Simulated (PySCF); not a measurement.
# Two runs on CH9OPSi2

System: CH9OPSi2.
Method of run A: TDDFT PBE0/def2-SVPD, vertical, gas phase, core orbitals frozen in the response (PySCF 2.14.0).

The geometry comes from this level: PBE0-D3(BJ)/def2-SVP. Text and figures count atoms from 1; the logs count them from 0 in places.

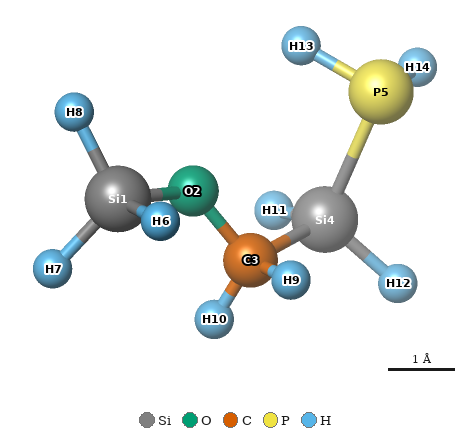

**Figure 1.** The input geometry (ball-and-stick view, seen at a tilt; atoms are numbered from 1 in the order of the input). Bond lengths as drawn: C–H 1.11 Å, C–O 1.41 Å, C–Si 1.90 Å, H–P 1.43 Å, H–Si 1.49 to 1.50 Å, O–Si 1.67 Å and P–Si 2.26 Å.

**Input file, run A**
```
{"job": {"kind": "uv", "xc": "PBE0", "basis": "def2-SVPD", "ip": true}, "charge": 0, "multiplicity": 1}
Si     1.611207     1.560578    -0.910814
O      0.541084     0.486516    -0.211729
C     -0.374941    -0.280611    -0.966756
Si    -1.394173    -1.310426     0.262509
P     -2.179491     0.172574     1.776792
H      0.872288     2.583866    -1.714881
H      2.563442     0.843171    -1.815545
H      2.347821     2.206746     0.207429
H     -1.055631     0.365463    -1.555900
H      0.143554    -0.940088    -1.690533
H     -0.541069    -2.383316     0.859292
H     -2.546614    -1.949542    -0.446582
H     -0.909547     0.307714     2.413039
H     -2.640556    -0.830489     2.684775
```

The first line tells a small driver script what to run in PySCF; the rest is the geometry in Å.

Launched with:
```bash
OMP_NUM_THREADS=1 python <driver script> task.json out
```

Hardware: 1 CPU thread, shared host.

**Output (run A)**
```
coarse grid: 12624 points
cycle   1  E = -1038.0250625226  dE =  6.760e-02  |g| = 5.840e-01  |ddm| = 4.157e+00
cycle   2  E = -1037.8818938121  dE =  1.432e-01  |g| = 1.029e+00  |ddm| = 1.619e+00
cycle   3  E = -1038.0922315702  dE = -2.103e-01  |g| = 5.521e-02  |ddm| = 1.058e+00
cycle   4  E = -1038.0928662343  dE = -6.347e-04  |g| = 1.971e-02  |ddm| = 1.269e-01
cycle   5  E = -1038.0929962446  dE = -1.300e-04  |g| = 4.994e-03  |ddm| = 5.171e-02
cycle   6  E = -1038.0930052845  dE = -9.040e-06  |g| = 7.908e-04  |ddm| = 1.150e-02
final grid: 106544 points
cycle   7  E = -1038.2225886859  dE = -1.252e-05  |g| = 7.110e-03  |ddm| = 7.007e-02
cycle   8  E = -1038.2225762045  dE =  1.248e-05  |g| = 1.085e-02  |ddm| = 1.532e-02
cycle   9  E = -1038.2225985556  dE = -2.235e-05  |g| = 8.484e-04  |ddm| = 9.325e-03
cycle  10  E = -1038.2225987374  dE = -1.818e-07  |g| = 1.484e-04  |ddm| = 1.278e-03
cycle  11  E = -1038.2225987432  dE = -5.806e-09  |g| = 3.819e-05  |ddm| = 2.559e-04
cycle  12  E = -1038.2225987436  dE = -4.177e-10  |g| = 1.063e-05  |ddm| = 8.757e-05
converged SCF energy = -1038.2225987436

Static polarisability (au): isotropic 100.293, principal 86.018 102.844 112.019

Singlet excitations
state   eV       nm        f      main configurations
  1   6.3625    194.9   0.00479   H->L 0.86
  2   6.5368    189.7   0.06499   H->L+2 0.63, H->L+1 0.26
  3   6.7929    182.5   0.11091   H->L+1 0.49, H->L+2 0.20, H-2->L 0.19
  4   6.8336    181.4   0.03156   H-2->L 0.74, H->L+1 0.13
  5   6.8893    180.0   0.00905   H-1->L 0.91
  6   7.0334    176.3   0.01194   H->L+4 0.74
  7   7.2410    171.2   0.03138   H->L+3 0.47, H->L+5 0.33
  8   7.3079    169.7   0.01386   H-1->L+1 0.88
  9   7.5265    164.7   0.01218   H-2->L+1 0.87
 10   7.5860    163.4   0.00256   H->L+5 0.39, H->L+3 0.29, H-1->L+2 0.11

Triplet excitations (Tamm-Dancoff, eV): 5.5167 5.6942 6.1936 6.4709
```

The input of run B differs as follows (lines with − go, lines with + come):
```diff
-"basis": "def2-SVPD"
-"ip": true
+"basis": "6-31G*"
```

What does this change do to the results?

The total energy of run B is 185.5 kcal/mol lower, which measures the change of settings and not a stability. The HOMO goes from −7.42 to −7.33 eV. The LUMO goes from −0.10 to 0.30 eV. The dipole moment goes from 1.13 to 1.38 D. The lowest excitation goes from 6.36 to 6.67 eV. The strongest computed line goes from 6.79 to 6.83 eV (the strongest in each run, whichever transition that is). Diffuse functions give room to the loosely bound empty orbitals, which lowers the LUMO. The number of SCF iterations is the same. The basis functions go from 187 to 100.

**Output (run B)**
```
coarse grid: 12624 points
cycle   1  E = -1038.5105619192  dE =  1.090e-01  |g| = 6.018e-01  |ddm| = 3.185e+00
cycle   2  E = -1038.3745546719  dE =  1.360e-01  |g| = 1.022e+00  |ddm| = 1.486e+00
cycle   3  E = -1038.5838206758  dE = -2.093e-01  |g| = 5.128e-02  |ddm| = 1.020e+00
cycle   4  E = -1038.5843610654  dE = -5.404e-04  |g| = 2.081e-02  |ddm| = 8.881e-02
cycle   5  E = -1038.5845174463  dE = -1.564e-04  |g| = 4.385e-03  |ddm| = 3.899e-02
cycle   6  E = -1038.5845238965  dE = -6.450e-06  |g| = 6.144e-04  |ddm| = 7.080e-03
final grid: 106544 points
cycle   7  E = -1038.5182226014  dE = -5.747e-06  |g| = 7.319e-03  |ddm| = 1.657e-02
cycle   8  E = -1038.5182122665  dE =  1.033e-05  |g| = 1.035e-02  |ddm| = 1.377e-02
cycle   9  E = -1038.5182344637  dE = -2.220e-05  |g| = 8.733e-04  |ddm| = 7.868e-03
cycle  10  E = -1038.5182346494  dE = -1.857e-07  |g| = 1.104e-04  |ddm| = 9.804e-04
cycle  11  E = -1038.5182346524  dE = -2.935e-09  |g| = 3.594e-05  |ddm| = 1.673e-04
cycle  12  E = -1038.5182346528  dE = -3.733e-10  |g| = 8.659e-06  |ddm| = 5.657e-05
converged SCF energy = -1038.5182346528

Static polarisability (au): isotropic 81.178, principal 67.219 85.592 90.724

Singlet excitations
state   eV       nm        f      main configurations
  1   6.6680    185.9   0.00634   H->L 0.61, H->L+1 0.22, H->L+2 0.10
  2   6.8310    181.5   0.12964   H->L+1 0.48, H->L 0.23, H-2->L 0.12
  3   6.9171    179.2   0.02635   H-2->L 0.79, H->L 0.10
  4   7.0458    176.0   0.03547   H-1->L 0.87
  5   7.3034    169.8   0.04699   H->L+2 0.58, H-1->L+1 0.24, H->L+1 0.09
  6   7.5150    165.0   0.05347   H-1->L+1 0.69, H->L+2 0.15
  7   7.6015    163.1   0.03471   H->L+3 0.90
  8   7.6534    162.0   0.01043   H-2->L+1 0.92
  9   7.9231    156.5   0.00791   H->L+4 0.88
 10   8.1074    152.9   0.05850   H-1->L+2 0.85

Triplet excitations (Tamm-Dancoff, eV): 5.6655 5.8273 6.5243 6.6459
```

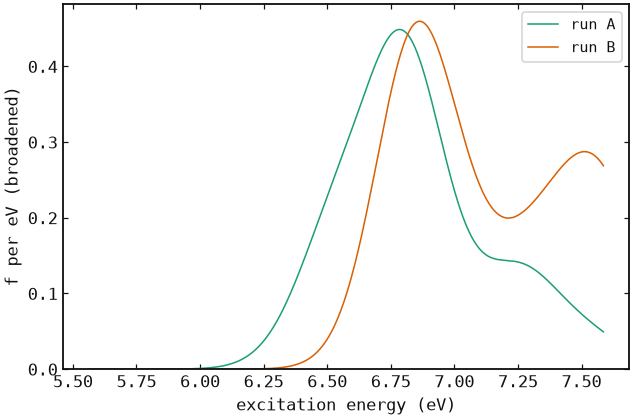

**Figure 2.** Absorption of the two runs from their computed states, each broadened by a Gaussian of 0.35 eV full width; the range ends where the shorter list of states ends.

**The two runs side by side**

```tsv
quantity	run A	run B
outcome	converged	converged
total energy (hartree)	−1038.222599	−1038.518235
HOMO (eV)	−7.42	−7.33
LUMO (eV)	−0.10	0.30
dipole moment (D)	1.13	1.38
lowest excitation (eV)	6.36	6.67
SCF iterations	12	12
strongest computed line (eV)	6.79	6.83
basis functions	187	100
wall time (shared host)	4.9 min	16 s
```

For run A: Checks after the run noted: ip_vertical: SCF of the ion did not converge.

Hardware used for the timed runs behind this: one thread of Arm Neoverse N1. The machines were shared with other jobs.
